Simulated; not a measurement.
# Band structure of 1T-MgI₂ 3 layers

1T-MgI₂ 3 layers, a = 4.127 Å in the plane. The bands below were computed with PBE (a plane-wave cutoff of 420 eV and 12 × 12 × 1 k-points). Zero is the top of the valence band.

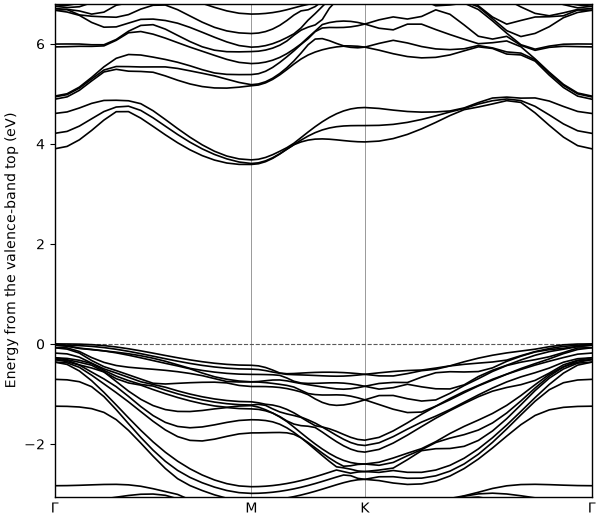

On the lines shown, the highest filled state is at Γ, the lowest empty one at M. The gap between them is 3.59 eV and indirect; the smallest vertical gap is 3.90 eV, at Γ. Gaps from PBE tend to fall short of measured ones, often by a third or more. Spin–orbit coupling is left out.

| point | highest filled (eV) | lowest empty (eV) | difference (eV) |
| --- | --- | --- | --- |
| Γ | 0.00 | 3.90 | 3.90 |
| M | −0.43 | 3.59 | 4.01 |
| K | −0.61 | 4.04 | 4.65 |

The run (SCF, bands and DOS, PBE-D3(BJ), MgI2, 9 atoms, k-mesh 12×12×1, cutoff 420 eV) took 92 s on 4 threads of Intel Xeon at 2.50GHz (Skylake/Cascade Lake), shared host.
